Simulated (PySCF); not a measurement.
C6H10OSi2 (SMILES C=CCC1=CC(=O)[SiH2][SiH2]1)

The calculation's input:

```
{"job": {"kind": "nmr", "xc": "PBE0", "basis": "pcSseg-1"}, "charge": 0, "multiplicity": 1}
C      3.171565    -0.150869     0.409883
C      2.135531    -0.484754    -0.335311
C      1.154595     0.492113    -0.915075
C     -0.195772     0.231887    -0.321589
C     -1.138101    -0.446054    -0.990917
C     -2.452291    -0.745574    -0.411137
O     -3.299146    -1.381465    -1.008229
Si    -2.720427    -0.050414     1.381219
Si    -0.583416     0.807711     1.454463
H      3.393466     0.876844     0.646721
H      3.849338    -0.888193     0.805531
H      1.928645    -1.523174    -0.559902
H      1.124499     0.366712    -2.002074
H      1.472287     1.510130    -0.681808
H     -0.974910    -0.806775    -2.001899
H     -3.077250    -1.160069     2.266642
H     -3.851364     0.879372     1.356833
H      0.420579     0.220286     2.349806
H     -0.367634     2.261538     1.490723
```

Run with:

```sh
OMP_NUM_THREADS=1 python probes_run.py task.json out
```

Geometry: GFN2-xTB.

Computed with PBE0/pcSseg-1, SCF density, gas phase, non-relativistic (PySCF).

### What can the converged electron density and electron localisation function tell about the bonding?

C–O (1.22 Å): ρ at the midpoint is about 3.2 e/Å³; the ELF peaks at about 0.85 between the atoms: a multiple bond.
C–C (1.34 Å): ρ is about 2.3 e/Å³ halfway; the ELF peaks at about 0.95 between the atoms: a short, multiple covalent bond.
C–Si (1.91 Å): the density is about 0.9 e/Å³ at the midpoint; the ELF peaks at about 0.95 between the atoms; a shared electron pair.
Si–Si (2.30 Å): ρ is about 0.66 e/Å³ halfway; the ELF peaks at about 1 between the atoms (a covalent bond).

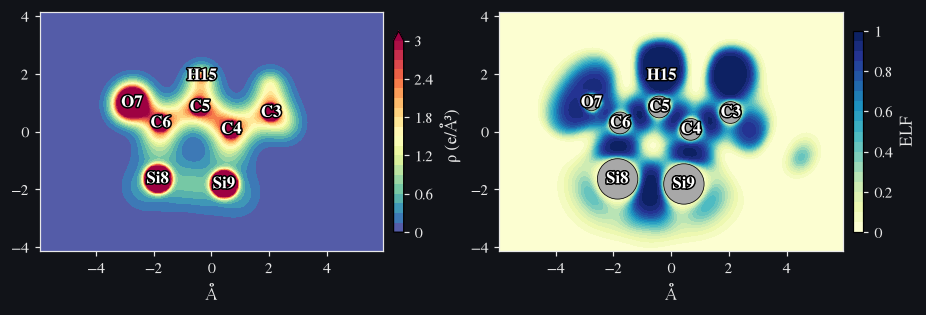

Computed electron density and electron localisation function on the plane of atoms C5, C6 and O7, in this order. Grey discs cover the atomic cores in the ELF map. 

The PBE0/pcSseg-1 NMR shielding run behind this (19 atoms in its input) needed 3.2 min of wall time on one thread of Intel Xeon at 2.5 GHz, with a peak memory of 1.1 GiB. The host was shared with other jobs, which can slow a run.
